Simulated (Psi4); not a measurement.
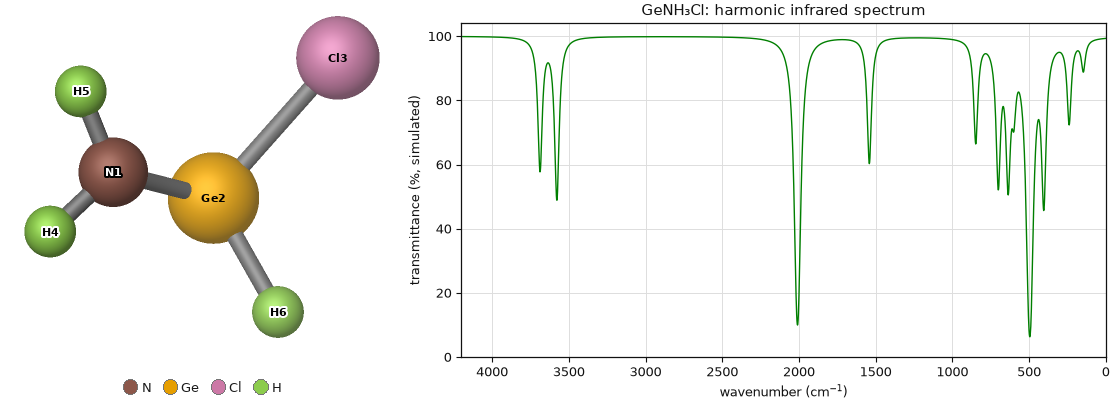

Infrared spectrum of GeNH₃Cl, SMILES [NH2][GeH][Cl], doublet. Unscaled harmonic wavenumbers and double-harmonic intensities, ωB97X-D/def2-SVP (dispersion in the functional's name), Psi4, at a geometry relaxed at this level, isolated molecule. Lorentzian lines of 30 cm⁻¹ full width. Close modes add up in the curve.

Question: Which is the highest mode?

Answer: 3687.6 cm⁻¹ (36.3 km/mol).

Question: List the modes.

Answer:
```tsv
cm⁻¹	km/mol
146.4	6.9
238.8	20.5
404.2	47.5
495.4	184.5
599.2	13.2
636.4	39.7
700.6	40.3
847.7	26.5
1541.2	33.9
2009.5	155.5
3578.0	47.7
3687.6	36.3
```

Known limits of this run: double-zeta basis.

Run time: the Psi4 run behind this (6 atoms in its input) needed 3.7 min of wall time on one thread of AMD EPYC 9R45 (Zen 5). The host was shared with other jobs.
